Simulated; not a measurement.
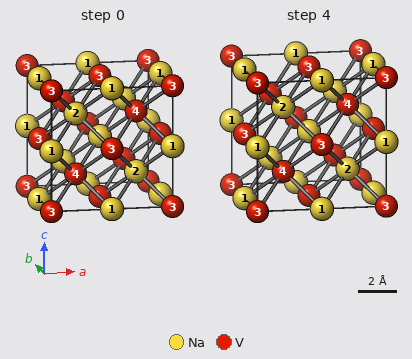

The structure of crystalline NaV (built on the NaTl (B32)_227 type) (coarse preliminary run) before (left) and after (right) a relaxation, at one scale.

Style: ball-and-stick. Shown: the conventional cell (4 times the calculation's cell), slightly off an axis. Lengths and directions refer to the drawn axes.

Case: NaTl (B32) type (Fd-3m, No. 227).

All numbers below come from DFT PBE, scalar-relativistic, plane waves, PAW.

Input file:
```yaml
crystal:
  lattice:
    - [0.0, 3.3060048269, 3.3060048269]
    - [3.3060048269, 0.0, 3.3060048269]
    - [3.3060048269, 3.3060048269, 0.0]
  atoms:
    - { symbol: Na, position: [0.5, 0.5, 0.5] }
    - { symbol: Na, position: [0.75, 0.75, 0.75] }
    - { symbol: V, position: [0.0, 0.0, 0.0], spin: 2.09 }
    - { symbol: V, position: [0.25, 0.25, 0.25], spin: 2.09 }
basis:
  ecutwfc: 420
kpoints:
  mp_grid: { grid: [4, 4, 4] }
hamiltonian:
  xc: pbe
scf:
  occupations: { method: gaussian, width: 0.1 }
  lower_state_search: "off"
output:
  forces: true
  stress: true
  eigenvalues: true
  populations: true
magnetization:
  spin_polarized: true
relax:
  adjacent_minimum: "off"
  f_tol: 0.04
  max_steps: 70
  cell: { stress_tol: 0.4 }
```

Launched with:
```bash
dft run input.yaml --threads 1 --pin off --max-ram 2560MiB --backend cpu --events-out ev --progress --plain --runs-dir out
```

What changed between the two?

Over 3 accepted moves (4 points after the start) the energy falls by 81.4 meV per atom. All forces vanish by symmetry, so only the cell relaxes. The pressure goes from 6.30 to 0.16 GPa. At 1 point the geometry stayed and the basis and grid were re-selected for the new cell (energy shift of 1.9 meV per atom at most each time). No atom moves by more than 0.005 Å relative to the cell. The drawn cell changes as follows: a = b = c 6.612 → 7.041 Å (+6.5 %); the volume changes by +20.8 %. Some distances before and after: Na1–V4 2.863 → 3.049 Å, Na1–Na2 2.863 → 3.049 Å, V3–V4 2.863 → 3.049 Å. The space group stays Fd-3m (No. 227). The run took 17 s on 1 thread of Arm Neoverse V1 (shared host), peak memory 0.35 GiB.
